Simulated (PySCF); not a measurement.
## Run report: C5H11Si2, EPR calculation

The run: EPR calculation of C5H11Si2, multiplicity 2. Method and program: UKS B3LYP, pcH-1 on C H Si, non-relativistic, mean-field spin-orbit, GIAO (PySCF 2.14.0).

It belongs to a series of runs on one base structure; here: H removed from sp3 C.

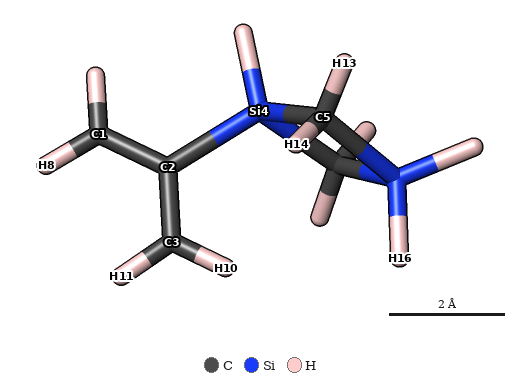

**Figure 1.** The structure as given in the input (stick view, seen at a tilt; atoms are numbered from 1 in the order of the input). Bond lengths as drawn: C–C 1.38 Å, C–H 1.07 to 1.09 Å, C–Si 1.89 to 1.92 Å and H–Si 1.46 to 1.47 Å.

### The input
```
{"job": {"kind": "epr", "basis": "pcH-1"}, "charge": 0, "multiplicity": 2}
C      2.846443    -0.221762     0.533482
C      1.632186     0.002579    -0.073354
C      1.555049     0.448361    -1.374710
Si     0.019857    -0.298837     0.875461
C     -1.211591     1.171144     0.745009
Si    -2.401927     0.162534    -0.369676
C     -1.248036    -1.347796    -0.116624
H      3.775518    -0.058754     0.011350
H      2.910354    -0.568528     1.548508
H      0.606903     0.623553    -1.851025
H      2.442022     0.635872    -1.958390
H      0.309455    -0.769376     2.236564
H     -1.645954     1.460068     1.698063
H     -0.811861     2.078618     0.300289
H     -3.760910     0.000672     0.151788
H     -2.459957     0.637583    -1.755195
H     -1.698373    -2.149434     0.462135
H     -0.867938    -1.800182    -1.028623
```

The first line tells a small driver script what to run in PySCF; the rest is the geometry in Å.

Run on 1 CPU thread, shared host.

Run as:
```bash
OMP_NUM_THREADS=1 python <driver script> task.json out
```

### Log
```
UKS, coarse grid
  cycle   1  E = -776.01999713  |g| = 4.64e-01
  cycle   2  E = -775.93803164  |g| = 5.91e-01
  cycle   3  E = -776.12321364  |g| = 6.32e-02
  cycle   4  E = -776.12506126  |g| = 3.36e-02
  cycle   5  E = -776.12567418  |g| = 1.14e-02
  cycle   6  E = -776.12575434  |g| = 5.36e-03
  cycle   7  E = -776.12578056  |g| = 1.77e-03
  cycle   8  E = -776.12578566  |g| = 4.47e-04
UKS, final grid
  cycle   1  E = -776.12574063  |g| = 4.38e-04
  cycle   2  E = -776.12574061  |g| = 4.88e-04
  cycle   3  E = -776.12574074  |g| = 1.02e-04
  cycle   4  E = -776.12574074  |g| = 2.21e-05
E = -776.12574074 Eh   <S^2> = 0.7785 (exact 0.7500)
g shifts (ppm)      1          2          3
  rmc          -137       -137       -137
  gc              2         28         38
  oz_so          27        553        644
  total        -108        444        544
hyperfine (MHz)  atom isotope    a_iso     a_fc   dipolar eigenvalues
    0   13C      54.99      55.06    -51.12    -49.25    100.37
    1   13C     -46.67     -46.70    -27.79     10.96     16.83
    2   13C      57.88      57.95    -54.12    -52.27    106.39
    3  29Si      -7.90      -7.92     -1.30      0.30      0.99
    4   13C      -3.68      -3.68     -0.73      0.08      0.65
    5  29Si      -0.14      -0.14     -0.44     -0.02      0.47
    6   13C      -3.66      -3.67     -0.73      0.08      0.65
    7    1H     -39.36     -39.37    -20.89     -1.98     22.88
    8    1H     -41.62     -41.63    -25.09     -0.34     25.43
    9    1H     -43.50     -43.50    -26.47     -0.39     26.86
   10    1H     -41.71     -41.71    -22.44     -1.95     24.38
   11    1H      -0.15      -0.15     -1.33     -1.22      2.55
   12    1H       0.51       0.51     -0.54     -0.49      1.03
   13    1H       0.80       0.80     -1.59     -1.17      2.76
   14    1H       0.08       0.08     -0.34     -0.27      0.61
   15    1H       0.03       0.03     -0.77     -0.71      1.48
   16    1H       0.51       0.51     -0.54     -0.49      1.03
   17    1H       0.80       0.80     -1.59     -1.18      2.77
```

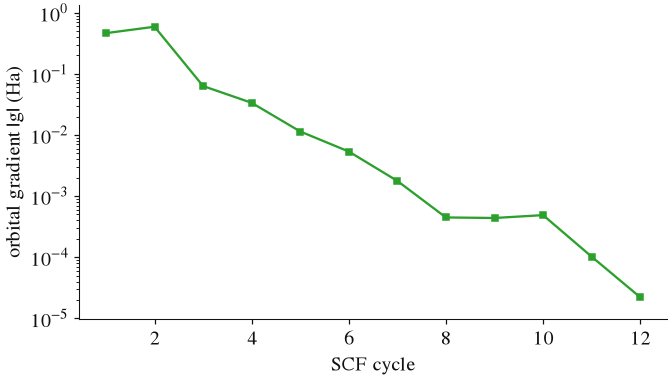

**Figure 2.** Convergence of the self-consistent field: orbital gradient |g| against the SCF cycle. All cycles printed in the log are drawn one after another.

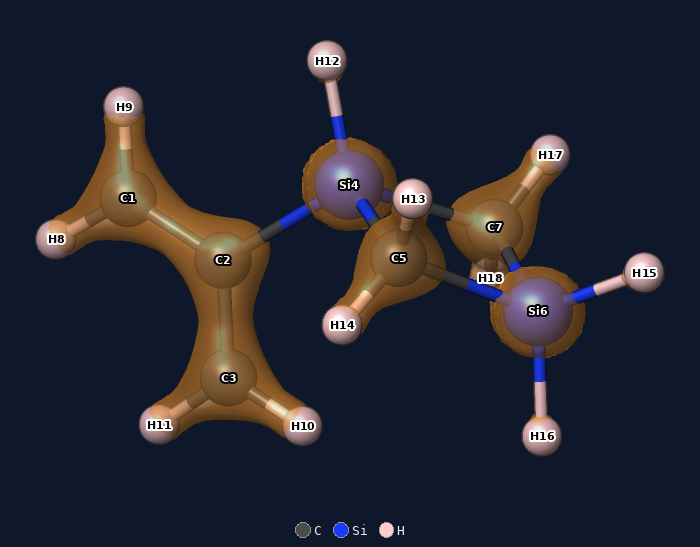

**Figure 3.** Isosurface of the total electron density at 1.5 e/Å³ (orange), seen at an oblique angle. At this value the surface falls into eight separate pieces. It is pinched off along the C–Si (1.89 Å) and Si–H (1.46 Å) contacts. On the grid the lowest density along these lines, outside the cores, is 2.1 e/Å³ (C–C, 1.38 Å), 0.8 e/Å³ (C–Si, 1.89 Å), 1.9 e/Å³ (C–H, 1.07 Å) and 0.81 e/Å³ (Si–H, 1.46 Å).

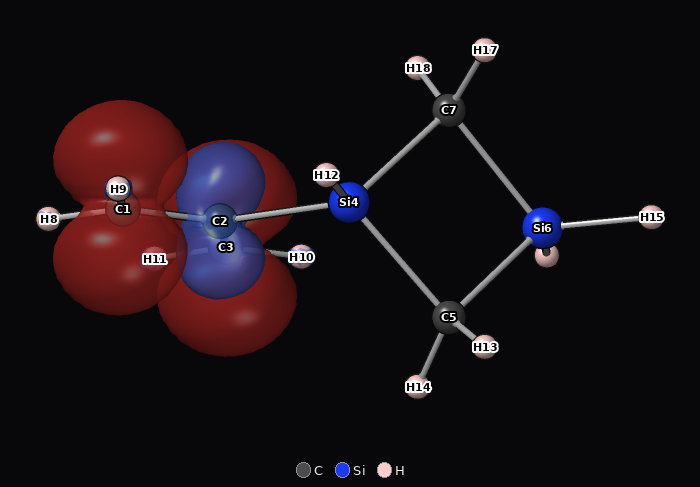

**Figure 4.** Isosurfaces of the spin density (α minus β) at +0.03 (red) and −0.03 e/Å³ (blue), seen from the side. The unpaired spin (1 electron) lies mostly on C3 (about 0.5) and C1 (about 0.4), in electrons by Hirshfeld's partition.

### Results in brief

- outcome: converged
- total energy: −776.125741 hartree
- ⟨S²⟩: 0.778
- isotropic g: 2.0026
- wall time: 1.7 min
- peak memory: 1 GiB

Hardware: one thread of Arm Neoverse V1. The machine was shared with other jobs.
